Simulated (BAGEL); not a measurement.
# C2H4GeN (SMILES N#C[CH2][GeH2]) at UHF/3-21G (density fitting with qzvpp-jkfit)

Aim: the vertical ionisation energy of C2H4GeN at UHF/3-21G (density fitting with qzvpp-jkfit), from 2 runs. 

The calculation is run with BAGEL 1.2.2.

## (1) Starting point

The species is C2H4GeN (8 atoms), meant as a doublet with charge 0. SMILES: `N#C[CH2][GeH2]`. The shape comes from GFN2-xTB, which is rough for such elements, and wasn't checked as a minimum. This is one conformer, not always the lowest.

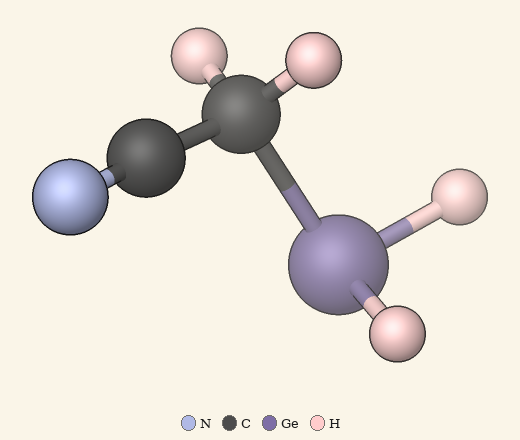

The structure, seen from a chosen angle (nitrogen light blue, carbon dark grey, germanium purple, hydrogen pink).

## (2) The energy at UHF/3-21G (density fitting with qzvpp-jkfit)

hf.json reads:

```json
{ "bagel": [

{
  "title": "molecule",
  "basis": "3-21g",
  "df_basis": "qzvpp-jkfit",
  "angstrom": "true",
  "geometry": [
    { "atom": "N", "xyz": [       0.950770,       0.143360,       2.450200 ] },
    { "atom": "C", "xyz": [       0.643210,       0.387000,       1.373670 ] },
    { "atom": "C", "xyz": [       0.228420,       0.651020,       0.042150 ] },
    { "atom": "Ge", "xyz": [      -1.157570,      -0.738790,      -0.575430 ] },
    { "atom": "H", "xyz": [       1.061780,       0.529960,      -0.652170 ] },
    { "atom": "H", "xyz": [      -0.182510,       1.657540,      -0.039550 ] },
    { "atom": "H", "xyz": [      -1.144060,      -0.529470,      -2.133500 ] },
    { "atom": "H", "xyz": [      -0.400050,      -2.100630,      -0.465360 ] }
  ]
},

{
  "title": "uhf",
  "nopen": 1
},

{
  "title": "print",
  "file": "orbitals.molden",
  "orbitals": "true"
}

]}
```

Launch:

```bash
$ BAGEL_NUM_THREADS=1 BAGEL hf.json > hf.out
```

Output:

```text
* using 1 threads per process

  ===============================================================
  ===============================================================

  *** Geometry ***

  { "atom" : "N", "xyz" : [      1.796695,      0.270911,      4.630207 ] },
  { "atom" : "C", "xyz" : [      1.215491,      0.731324,      2.595860 ] },
  { "atom" : "C", "xyz" : [      0.431651,      1.230250,      0.079652 ] },
  { "atom" : "Ge", "xyz" : [     -2.187490,     -1.396111,     -1.087405 ] },
  { "atom" : "H", "xyz" : [      2.006473,      1.001479,     -1.232423 ] },
  { "atom" : "H", "xyz" : [     -0.344894,      3.132297,     -0.074739 ] },
  { "atom" : "H", "xyz" : [     -2.161960,     -1.000553,     -4.031731 ] },
  { "atom" : "H", "xyz" : [     -0.755985,     -3.969615,     -0.879403 ] },

  Number of auxiliary basis functions:      565

  Since a DF basis is specified, we compute 2- and 3-index integrals:
    o Being stored without compression. Storage requirement is 0.015 GB

  Number of basis functions:       57
  Number of electrons      :       55

    * METHOD: MOLECULE                             0.23

  *** Open-shell HF ***

  === Nuclear Repulsion ===
   210.1078033539

      * DIIS with orbital gradients will be used.

  === UHF iteration (3-21g) ===
      0      -2196.90669667          0.04281005           0.11
      1      -2196.98305818          0.03809278           0.10
      2      -2196.99549598          0.03596895           0.10
      3      -2197.06504084          0.00154586           0.10
      4      -2197.06553461          0.00055699           0.11
      5      -2197.06560040          0.00016394           0.11
      6      -2197.06562201          0.00005734           0.12
      7      -2197.06562930          0.00002676           0.10
      8      -2197.06563248          0.00001378           0.10
      9      -2197.06563356          0.00000582           0.10
     10      -2197.06563372          0.00000241           0.10
     11      -2197.06563373          0.00000116           0.10
     12      -2197.06563374          0.00000056           0.10
     13      -2197.06563374          0.00000029           0.10
     14      -2197.06563375          0.00000018           0.10
     15      -2197.06563375          0.00000013           0.10
     16      -2197.06563376          0.00000010           0.10
     17      -2197.06563376          0.00000007           0.10
     18      -2197.06563377          0.00000005           0.10
     19      -2197.06563377          0.00000003           0.10
     20      -2197.06563377          0.00000002           0.10
     21      -2197.06563377          0.00000001           0.10
     22      -2197.06563377          0.00000001           0.10
     23      -2197.06563377          0.00000001           0.10
    * SCF iteration converged.

    * S^2 (UHF) is 0.7515

    * Permanent dipole moment:
           (    0.830854,    -0.239577,     1.302028) a.u.

    * METHOD: UHF                                  2.65

    * METHOD: PRINT                                0.01

  ===============================================================
```

Wall time 3.3 s (1 thread of Arm Neoverse V2, shared host); peak memory 0.1 GiB.

## (3) The singlet cation, same level

calc.json reads:

```json
{ "bagel": [

{
  "title": "molecule",
  "basis": "3-21g",
  "df_basis": "qzvpp-jkfit",
  "angstrom": true,
  "geometry": [
    { "atom": "N", "xyz": [    0.950770,    0.143360,    2.450200 ] },
    { "atom": "C", "xyz": [    0.643210,    0.387000,    1.373670 ] },
    { "atom": "C", "xyz": [    0.228420,    0.651020,    0.042150 ] },
    { "atom": "Ge", "xyz": [   -1.157570,   -0.738790,   -0.575430 ] },
    { "atom": "H", "xyz": [    1.061780,    0.529960,   -0.652170 ] },
    { "atom": "H", "xyz": [   -0.182510,    1.657540,   -0.039550 ] },
    { "atom": "H", "xyz": [   -1.144060,   -0.529470,   -2.133500 ] },
    { "atom": "H", "xyz": [   -0.400050,   -2.100630,   -0.465360 ] }
  ]
},
{ "title": "hf", "charge": 1 },
{ "title": "print", "file": "orbitals.molden", "orbitals": true }

]}
```

Launch:

```bash
$ BAGEL_NUM_THREADS=1 BAGEL calc.json > calc.out
```

Output:

```text
* using 1 threads per process

  ===============================================================
  ===============================================================

  *** Geometry ***

  { "atom" : "N", "xyz" : [      1.796695,      0.270911,      4.630207 ] },
  { "atom" : "C", "xyz" : [      1.215491,      0.731324,      2.595860 ] },
  { "atom" : "C", "xyz" : [      0.431651,      1.230250,      0.079652 ] },
  { "atom" : "Ge", "xyz" : [     -2.187490,     -1.396111,     -1.087405 ] },
  { "atom" : "H", "xyz" : [      2.006473,      1.001479,     -1.232423 ] },
  { "atom" : "H", "xyz" : [     -0.344894,      3.132297,     -0.074739 ] },
  { "atom" : "H", "xyz" : [     -2.161960,     -1.000553,     -4.031731 ] },
  { "atom" : "H", "xyz" : [     -0.755985,     -3.969615,     -0.879403 ] },

  Number of auxiliary basis functions:      565

  Since a DF basis is specified, we compute 2- and 3-index integrals:
    o Being stored without compression. Storage requirement is 0.015 GB

  Number of basis functions:       57
  Number of electrons      :       55

    * METHOD: MOLECULE                             0.23

  *** RHF ***

  === Nuclear Repulsion ===
   210.1078033539

      * DIIS with orbital gradients will be used.

  === RHF iteration (3-21g) ===
      0      -2196.51411595          0.02381313           0.05
      1      -2196.62289429          0.02165029           0.05
      2      -2196.72778963          0.00258838           0.05
      3      -2196.73115449          0.00095663           0.05
      4      -2196.73165532          0.00030499           0.05
      5      -2196.73171716          0.00009693           0.05
      6      -2196.73172535          0.00004453           0.05
      7      -2196.73172732          0.00001823           0.05
      8      -2196.73172785          0.00000700           0.05
      9      -2196.73172791          0.00000441           0.06
     10      -2196.73172793          0.00000167           0.06
     11      -2196.73172793          0.00000075           0.05
     12      -2196.73172793          0.00000028           0.05
     13      -2196.73172793          0.00000012           0.05
     14      -2196.73172793          0.00000006           0.05
     15      -2196.73172793          0.00000002           0.05
     16      -2196.73172793          0.00000001           0.05
     17      -2196.73172793          0.00000001           0.05
    * SCF iteration converged.

    * Permanent dipole moment:
           (    1.715773,     0.199872,     1.896000) a.u.

    * METHOD: HF                                   1.11

    * METHOD: PRINT                                0.01

  ===============================================================
```

It took 1.6 s on 1 thread of Arm Neoverse V2, shared host; peak memory 0.1 GiB.

## (4) Summary of results

At UHF/3-21G (density fitting with qzvpp-jkfit):

| quantity | value |
| --- | --- |
| doublet C2H4GeN: total energy | -2197.06563 Eh |
| doublet C2H4GeN: dipole moment | 3.97 D |
| doublet C2H4GeN: ⟨S²⟩ | 0.751 |
| singlet cation: total energy | -2196.73173 Eh |
| singlet cation: HOMO energy | -16.51 eV |
| singlet cation: LUMO energy | -8.26 eV |
| singlet cation: HOMO–LUMO gap | 8.25 eV |
| vertical ionisation energy (to the singlet cation) | 9.086 eV |

In words: Removing an electron at fixed nuclei costs 9.09 eV (210 kcal/mol). Only the singlet of the ionised species was computed; a triplet could lie lower.
